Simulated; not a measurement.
# SnSeS (1T monolayer (Janus)): the G0W0 gap against the k mesh

Aim: the G0W0 gap of SnSeS (1T monolayer (Janus)) on a series of meshes, at fixed bands and cutoff.

Main program and level: unnamed code; G0W0 on PBE, plane waves, PAW; PAW set soft_1.

### 1. Set-up

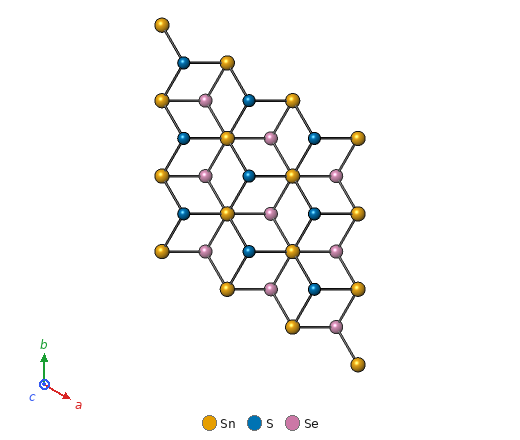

Start, viewed from above; tin orange, sulfur blue, selenium pink. 3×3×1 cells are drawn. Some periodic images of atoms are drawn too.

The cell holds 3 atoms: 1 Sn, 1 S and 1 Se. Cell: a = 3.788 Å, b = 3.788 Å, c = 29.300 Å, α = 90.0°, β = 90.0°, γ = 120.0°. Vacuum lies along c.

The structure was relaxed with PBE. The runs that relaxed it are not among those shown. The Coulomb interaction is cut off across the vacuum.

### 2. The 3×3×1 mesh

Now the one-shot GW correction: screening in the RPA, then the self-energy of the levels asked for. This step takes PAW set soft_1 files.

input.yaml reads:

```yaml
crystal:
  lattice:
    - [3.7883324457, 0.0, 0.0]
    - [-1.8941662229, 3.280792136, 0.0]
    - [0.0, 0.0, 29.3]
  atoms:
    - { symbol: Sn, position: [0.0, 0.0, 0.5026720531] }
    - { symbol: S, position: [0.3333333333, 0.6666666667, 0.5523797942] }
    - { symbol: Se, position: [0.6666666667, 0.3333333333, 0.4476202058] }
  periodic: [true, true, false]
kpoints:
  mp_grid: { grid: [3, 3, 1] }
hamiltonian:
  xc: pbe
  pseudopotentials: { kind: paw, paw: { folder: soft_1 } }
scf:
  occupations: { method: fixed }
gw:
  n_empty_bands: 328
  ecut_chi: 54.0
  qp_bands: [v2, c2]
  qp_kpoints: band_edges
  screening: { model: contour_deformation }
```

On the command line:

```
$ dft run input.yaml --threads 8 --pin off --max-ram 17510MiB --backend cpu --events-out ev --progress --plain --runs-dir out
```

Numbers of over 12 decimals in the logs are rounded to 6 here.

What it wrote:

```text
Engine: dft, aarch64-unknown-linux-gnu
Pseudopotentials: kind: paw
Pseudopotential: Sn, paw, valence charge 14, recommended cutoff 420 eV (normal), soft_1/Sn.paw
Pseudopotential: S, paw, valence charge 6, recommended cutoff 420 eV (normal), soft_1/S.paw
Pseudopotential: Se, paw, valence charge 16, recommended cutoff 420 eV (normal), soft_1/Se.paw
Functional definition: PBE
  parameter kappa = 0.804
  parameter beta = 0.066725
  exchange = pbe_x(kappa = kappa, mu = beta*pi^2/3)
  correlation = pbe_c(beta = beta)
Crystal: 3 atoms, lattice volume = 364.162 Å³
Basis set: ecut = 420 eV, 7093 PW (Γ)
Bands: 22, of which v1, the nominal top of the filled ones, is band 18 counted from 1 (17 counted from 0)
Symmetry: 6 space group operations
Space group: P3m1 (ITA 156), of the structure as read, at distance tolerance 7.1e-5 Å
k-points: 3 of 9 (time reversal used)
Non-local potential: Sn, projectors of the file, l = 0: 2, l = 1: 2, l = 2: 2, l = 3: 1
Non-local potential: S, projectors of the file, l = 0: 2, l = 1: 2, l = 2: 1
Non-local potential: Se, projectors of the file, l = 0: 2, l = 1: 2, l = 2: 3, l = 3: 1
PAW form: soft (Blöchl's): semilocal exchange-correlation on the pseudo side does not see the compensation charge
PAW one-centre angular grid: Sn, 590 points (default); XC on 64 Gauss nodes
PAW one-centre angular grid: S, 110 points (default); XC on 64 Gauss nodes
PAW one-centre angular grid: Se, 590 points (default); XC on 64 Gauss nodes
Initial density: superposition of atomic densities (neutral atoms: chi_scale 0, normalization atom)
Initial wavefunctions: pseudopotential atomic-orbital guess
Functional: x = pbe(κ = 0.804, μ = 0.219515), c = pbe(β = 0.066725)
SCF iter   1: F=—  HF=-12396.594199 eV  |F-HF|=—  |Δ(HF+E_count)|=         —  Δρ=1.68e-2  dr2=1.72e0  ethr=3.10e-3  ⟨swp⟩=8.3  Hψ=345  notcnv=0  defer=5
preconditioner: auto → none  [insulator: Δε(μ)=1.714 eV  Ē_g=15.236 eV  n_scr=16 (ndim 8)  ℏωp=9.9 eV  f_vac=0.763  ε∞_Penn≈1.4]
SCF iter   2: F=—  HF=-12396.277070 eV  |F-HF|=—  |Δ(HF+E_count)|=   3.17e-1  Δρ=9.36e-3  dr2=1.17e0  ethr=3.10e-3  ⟨swp⟩=5.0  Hψ=186  notcnv=0  defer=5
SCF iter   3: F=—  HF=-12396.373780 eV  |F-HF|=—  |Δ(HF+E_count)|=   9.67e-2  Δρ=8.26e-3  dr2=2.41e0  ethr=3.10e-3  ⟨swp⟩=5.0  Hψ=131  notcnv=0  defer=5
SCF iter   4: F=—  HF=-12396.126095 eV  |F-HF|=—  |Δ(HF+E_count)|=   2.48e-1  Δρ=3.90e-3  dr2=9.22e-2  ethr=3.10e-3  ⟨swp⟩=3.7  Hψ=121  notcnv=0  defer=5
SCF iter   5: F=—  HF=-12396.117840 eV  |F-HF|=—  |Δ(HF+E_count)|=   8.26e-3  Δρ=1.86e-3  dr2=8.69e-3  ethr=2.56e-4  ⟨swp⟩=4.0  Hψ=117  notcnv=0  defer=6
SCF iter   6: F=—  HF=-12396.118700 eV  |F-HF|=—  |Δ(HF+E_count)|=   8.60e-4  Δρ=3.57e-4  dr2=2.97e-4  ethr=2.41e-5  ⟨swp⟩=3.7  Hψ=112  notcnv=0  defer=6
SCF iter   7: F=—  HF=-12396.118799 eV  |F-HF|=—  |Δ(HF+E_count)|=   9.90e-5  Δρ=7.30e-5  dr2=1.79e-5  ethr=8.24e-7  ⟨swp⟩=3.7  Hψ=157  notcnv=0  defer=6
SCF iter   8: F=—  HF=-12396.118806 eV  |F-HF|=—  |Δ(HF+E_count)|=   6.80e-6  Δρ=2.44e-5  dr2=1.05e-6  ethr=4.97e-8  ⟨swp⟩=2.3  Hψ=112  notcnv=0  defer=6
SCF iter   9: F=-12396.118807 eV  HF=-12396.118807 eV  |F-HF|=2.92e-8  |Δ(HF+E_count)|=   1.36e-6  Δρ=4.62e-6  dr2=5.88e-8  ethr=2.78e-10  ⟨swp⟩=14.7  Hψ=436  notcnv=0
SCF 1 converged in 9 iterations: F = -12396.118807 eV  dr2 = 5.88e-8
[...]
NSCF: frozen V_eff on 3 k-points
G₀W₀ screening: q 1/3
[... further progress lines ...]
NSCF: frozen V_eff on 1 k-points
SCF converged after 9 iterations
Free energy (F): -12396.118807 eV
Harris-Foulkes:  -12396.118807 eV  (|F-HF|=2.92e-8)
Internal energy: -12396.118807 eV  (E = F + TS)
E sigma→0 (E₀):  -12396.118807 eV
Fermi energy:    -6.159452 eV
--- Per-component energies (eV) ---
  E_band       = -976.426095
  E_kinetic    = 384.343857
  E_local      = -59621.666986  (includes V_loc(G=0)·N_el)
  E_nonlocal   = -175.071189
  E_hartree    = 29606.150385
  E_xc         = -298.471353
  E_vxc        = -251.603654  (∫ρ·V_xc dr)
  E_paw        = -7110.390731  (= ΣΔE_a)
  E_vpaw       = -524.722179  (= ΣTr[D̂ρ^β])
  E_aug_tail   = -0.000088  (compensation charges beyond the density's cutoff)
  E_ewald      = 24818.987297
  E_smearing   = -0.000000  (= −TS)
  E_closure    = 0.000000  (closes the sum)
  Σ components = -12396.118807   (vs F -12396.118807, Δ=0.00e0)
--- Band table (eV) ---
  k-point 0: bands = [... 14 lower, -7.0609, -7.0609, -6.1595, -6.1595, -4.5354, -2.9225, -1.4073, -1.4073]
  k-point 1: bands = [... 14 lower, -8.3644, -8.2722, -6.8965, -6.4366, -4.7117, -1.8499, -0.5265, -0.2632]
  k-point 2: bands = [... 14 lower, -9.6997, -9.4155, -7.0728, -6.9371, -4.1534, -0.7037, -0.5873, 0.5212]
--- G₀W₀: contour deformation, 6 samples at zero and on the imaginary axis and 1 off it, 9 q-points, 328 empty bands' worth ---
  eigenvalues of the whole cell's RPA ε∞ on this k-mesh (on a slab, of 1 + 4πα/V) = 1.1647, 4.5657, 4.5657; static W/v taken at q = 0 is 0.433467
  gw.qp_kpoints: band_edges: 2 of 3 stored k-points solved, in 1 pass; an edge of the gap read off the rows below is read off those points alone
    valence top: of the k-points left out ik 2 came nearest to being solved in a further pass, in band 18 (counted from 1, as in the quasiparticle table): it holds the edge there only if its correction is more favourable than any solved in that band by at least 0.757 eV; those differ by 0.020 eV
    conduction bottom: of the k-points left out ik 2 came nearest to being solved in a further pass, in band 19 (counted from 1, as in the quasiparticle table): it holds the edge there only if its correction is more favourable than any solved in that band by at least 0.557 eV; those differ by 0.001 eV
    ik  band        ε_KS         Σx   Σc(E_QP)       V_xc       Z   E_QP_lin       E_QP  E_QP is
     0    17     -6.1595   -17.9323     2.2545   -15.4622  0.6990    -6.3770    -6.3750  root
     0    18     -6.1595   -17.9323     2.2545   -15.4622  0.6990    -6.3770    -6.3750  root
     0    19     -4.5354   -10.8068    -3.2020   -14.5451  0.7329    -3.9878    -3.9990  root
     0    20     -2.9225    -7.7378    -4.0539   -12.2629  0.7459    -2.4395    -2.4514  root
     1    17     -6.8965   -17.1894     2.4719   -14.4617  0.6878    -7.1556    -7.1523  root
     1    18     -6.4366   -17.7913     2.2825   -15.3137  0.6907    -6.6335    -6.6317  root
     1    19     -4.7117   -10.5384    -3.1757   -14.2519  0.7238    -4.1628    -4.1739  root
     1    20     -1.8499    -7.6498    -3.9802   -12.0923  0.7396    -1.3805    -1.3878  root
```

Elapsed: 27 s, on 8 threads of Arm Neoverse V1, shared host; peak memory 2.4 GiB.

In the SCF lines HF is the Harris–Foulkes energy and dr2 the Hartree energy of the density residual, in eV; the loop may stop once dr2 is under the threshold and the program's other checks hold. Hψ counts applications of the Hamiltonian.

Numbers from this step:

```
bands summed                                 : 346
plane waves in the screening matrix          : 323
q-points in the mesh                         : 9
G0W0 gap on the mesh                         : 2.201 eV
k of the valence top                         : 0, 0, 0
k of the conduction bottom                   : 0, 0.3333, 0
starting gap on the mesh                     : 1.448 eV
Z at the valence top                         : 0.6990
Z at the conduction bottom                   : 0.7238
least direct G0W0 gap on the computed points : 2.376 eV
```

The gap on the mesh goes from 1.45 eV to 2.20 eV, a correction of +0.75 eV. Between the two edge states, bare exchange in place of the xc potential would open the gap by 6.18 eV, and correlation takes back 5.43 eV.

### 3. The 6×6×1 mesh

A second mesh at equal bands and cutoff isolates the sampling error.

input.yaml: that of step 2 with these lines changed.

```diff
@@ -11,3 +11,3 @@
 kpoints:
-  mp_grid: { grid: [3, 3, 1] }
+  mp_grid: { grid: [6, 6, 1] }
 hamiltonian:
```

What it wrote:

```text
[...]
Crystal: 3 atoms, lattice volume = 364.162 Å³
Basis set: ecut = 420 eV, 7093 PW (Γ)
Bands: 22, of which v1, the nominal top of the filled ones, is band 18 counted from 1 (17 counted from 0)
[... 1 set-up line as in the run before ...]
[...]
k-points: 7 of 36 (time reversal used)
[...]
SCF iter   1: F=—  HF=-12396.886376 eV  |F-HF|=—  |Δ(HF+E_count)|=         —  Δρ=1.59e-2  dr2=1.52e0  ethr=3.10e-3  ⟨swp⟩=8.1  Hψ=810  notcnv=0  defer=13
[...]
SCF iter   9: F=-12396.470069 eV  HF=-12396.470070 eV  |F-HF|=5.51e-8  |Δ(HF+E_count)|=   5.42e-7  Δρ=4.76e-6  dr2=8.13e-8  ethr=2.78e-10  ⟨swp⟩=17.1  Hψ=1042  notcnv=0
SCF 1 converged in 9 iterations: F = -12396.470069 eV  dr2 = 8.13e-8
[...]
NSCF: frozen V_eff on 7 k-points
G₀W₀ screening: q 1/7
[... further progress lines ...]
SCF converged after 9 iterations
Free energy (F): -12396.470069 eV
[...]
0    17     -6.2523   -17.5309     1.7058   -15.4594  0.7228    -6.6228    -6.6181  root
     0    18     -6.2523   -17.5309     1.7058   -15.4594  0.7228    -6.6228    -6.6181  root
     0    19     -4.5987   -11.1598    -2.6932   -14.5871  0.7576    -3.8490    -3.8646  root
     0    20     -2.9803    -8.1181    -3.5264   -12.2862  0.7677    -2.3250    -2.3386  root
     1    17     -7.1672   -16.9280     2.4137   -14.0125  0.7001    -7.6825    -7.6691  root
     1    18     -6.3101   -17.5848     1.7580   -15.4686  0.7200    -6.6728    -6.6683  root
     1    19     -3.9810   -11.7779    -2.9485   -15.5506  0.7361    -3.1283    -3.1568  root
     1    20     -2.2161    -7.8041    -3.5927   -12.0491  0.7663    -1.5532    -1.5637  root
[...]
6    17     -7.1600   -17.2951     2.4127   -14.4307  0.6894    -7.6210    -7.6117  root
     6    18     -7.0216   -17.1464     2.1590   -14.5230  0.7052    -7.4968    -7.4861  root
     6    19     -4.2243   -11.1705    -2.9897   -14.9754  0.7313    -3.3808    -3.4090  root
     6    20     -0.7617    -7.8342    -3.8882   -12.4254  0.7494    -0.0301    -0.0588  root
[key lines of the parts left out:]
Fermi energy:    -6.252340 eV
```

Elapsed: 1.7 min, on 8 threads; peak memory 5 GiB; 13 min of CPU time.

This step gave:

```yaml
bands_summed: 346
plane_waves_in_the_screening_matrix: 323
q_points_in_the_mesh: 36
g0w0_gap_on_the_mesh: 2.035 eV
k_of_the_valence_top: 0, 0, 0
k_of_the_conduction_bottom: 0, -0.5, 0
starting_gap_on_the_mesh: 0.9725 eV
z_at_the_valence_top: 0.7228
z_at_the_conduction_bottom: 0.7483
least_direct_g0w0_gap_on_the_computed_points: 2.450 eV
```

Against the run with 3×3×1 mesh, 328 empty bands, screening to 54 eV, PAW set soft_1 files, the gap moves by −0.17 eV, while the start moved by −0.48 eV. A band edge is found at another k point on this mesh.

### 4. The 9×9×1 mesh

input.yaml: that of step 3 with these lines changed.

```diff
@@ -11,3 +11,3 @@
 kpoints:
-  mp_grid: { grid: [6, 6, 1] }
+  mp_grid: { grid: [9, 9, 1] }
 hamiltonian:
```

What it wrote:

```text
[...]
Crystal: 3 atoms, lattice volume = 364.162 Å³
Basis set: ecut = 420 eV, 7093 PW (Γ)
Bands: 22, of which v1, the nominal top of the filled ones, is band 18 counted from 1 (17 counted from 0)
[... 1 set-up line as in the run before ...]
[...]
k-points: 12 of 81 (time reversal used)
[...]
1    20     -2.3846    -8.3833    -3.5577   -12.6410  0.7674    -1.6739    -1.6846  root
[...]
11    17     -7.1647   -17.3015     2.3910   -14.4317  0.6961    -7.6549    -7.6434  root
    11    18     -7.0266   -17.1526     2.1365   -14.5244  0.7094    -7.5294    -7.5183  root
    11    19     -4.2284   -11.1691    -2.9628   -14.9767  0.7358    -3.3555    -3.3836  root
    11    20     -0.7653    -7.8279    -3.8660   -12.4267  0.7466    -0.0103    -0.0325  root
[key lines of the parts left out:]
SCF converged after 10 iterations
Free energy (F): -12396.478409 eV
Fermi energy:    -6.259039 eV
```

It took 5.7 min on 8 threads; peak memory 5.2 GiB; 42 min of CPU time.

This step gave:

```
bands summed                                 : 346
plane waves in the screening matrix          : 323
G0W0 gap on the mesh                         : 2.145 eV
k of the valence top                         : 0, 0, 0
k of the conduction bottom                   : 0, 0.4444, 0
starting gap on the mesh                     : 1.034 eV
least direct G0W0 gap on the computed points : 2.551 eV
```

Against the run with 6×6×1 mesh, 328 empty bands, screening to 54 eV, PAW set soft_1 files, the gap moves by +0.11 eV, while the start moved by +0.06 eV. A band edge is found at another k point on this mesh.

### 5. The meshes together

Times are wall times on 8 threads of Arm Neoverse V1, shared host, good to a factor of about two.

| mesh | points | irreducible | start (eV) | G0W0 (eV) | shift (eV) | mean of 1 + 4πα/V (set by the cell height) | time |
| --- | --- | --- | --- | --- | --- | --- | --- |
| 3×3×1 | 9 | 3 | 1.448 | 2.201 | +0.753 | 3.43 | 27 s |
| 6×6×1 | 36 | 7 | 0.973 | 2.035 | +1.062 | 2.36 | 1.7 min |
| 9×9×1 | 81 | 12 | 1.034 | 2.145 | +1.111 | 2.23 | 5.7 min |

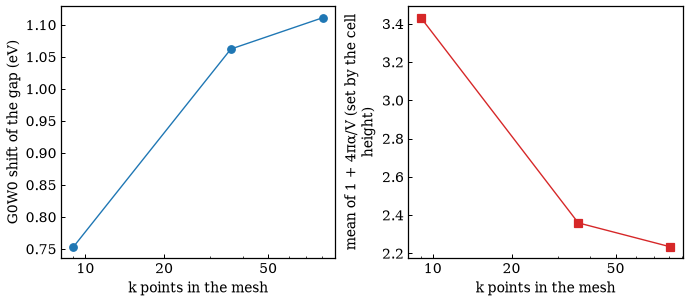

Shift and screening against the mesh.

### 6. Summary of results

* 3×3×1: 2.201 eV (shift +0.753)
* 6×6×1: 2.035 eV (shift +1.062)
* 9×9×1: 2.145 eV (shift +1.111)
* settings: PBE start, 328 empty bands, 54 eV

What this shows: The shift is +0.75 eV on 3×3×1 and +1.11 eV on 9×9×1. On 9×9×1 the edges lie at Γ and (0.000, 0.444, 0.000), on 6×6×1 at Γ and (0.000, 0.500, 0.000), so these two shifts belong to different pairs of states. The mean of 1 + 4πα/V (set by the cell height) ranges from 2.23 to 3.43 and ends at 2.23; the coarsest mesh overstates it. The starting gap changes too, by 0.48 eV, since the meshes hold different points and converge the density differently. From 9 to 81 points the time grows 13-fold. Bands and cutoff are modest here, so the values stand off the basis limit. The mesh in the plane is coarse for a sheet; gap and any exciton binding can still move on denser ones. The many-body steps are scalar-relativistic: spin-orbit coupling is not in them.

[Paths, hosts, dates, memory and timing lines, banners, echoed tables and standing remarks are left out of the program output.]

[Logs are printed without paths, hosts, clocks, repeated set-up lines and the standing remarks that a program may print on its own settings, such as how far it seeks lower states.]

[Runs of the session that timed out or met a known fault of the program may be left out.]

[Cells called generated may have been cut or substituted from an entry of the Crystallography Open Database or the Materials Project.]

[Hosts, paths, dates, database ids (printed as entryN), source tags and the programs' standing remarks are cut or masked in the printed files.]
